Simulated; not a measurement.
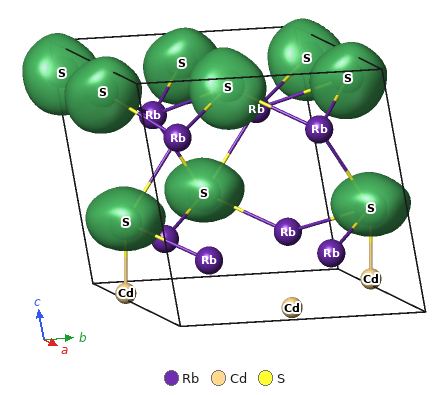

Rb4CdS3. Isosurface of the ELF at 0.75 (green), seen slightly off an axis. Core shells and regions of very low density are left out. Sticks mark near contacts.

Space group Cm; a generated structure, not necessarily the stable one.

These are results of DFT PBE, scalar-relativistic, plane waves, PAW, not measurements.

### Identify the bonds, lone pairs and shells in this picture.

The ELF exceeds this value in six regions wrapped around S (the valence shell of each), counted in one cell of 16 atoms. Any copies at cell faces, edges or corners count once.

Values along some short contacts:
Cd–S (2.45 Å): the ELF peaks at about 0.80 in the valence shell of S, 0.8 Å from its nucleus, and is about 0.35 at the midpoint. Rb–S (3.39 Å): the ELF peaks at about 0.85 in the valence shell of S, 0.9 Å from its nucleus, and drops to about 0.05 between the two atoms; a largely ionic contact.

### What Bader charges does the calculation give?

Electrons move from Rb and Cd towards S. Bader charges: Rb +0.79, Cd +0.57 and S −1.24 e.

The PBE single point behind this (8 atoms in its input) took 13 min of wall time on one thread of Intel Xeon at 2.5 GHz (Skylake/Cascade Lake), with a peak memory of 1.6 GiB. The host was shared with other jobs. The program was a development build.
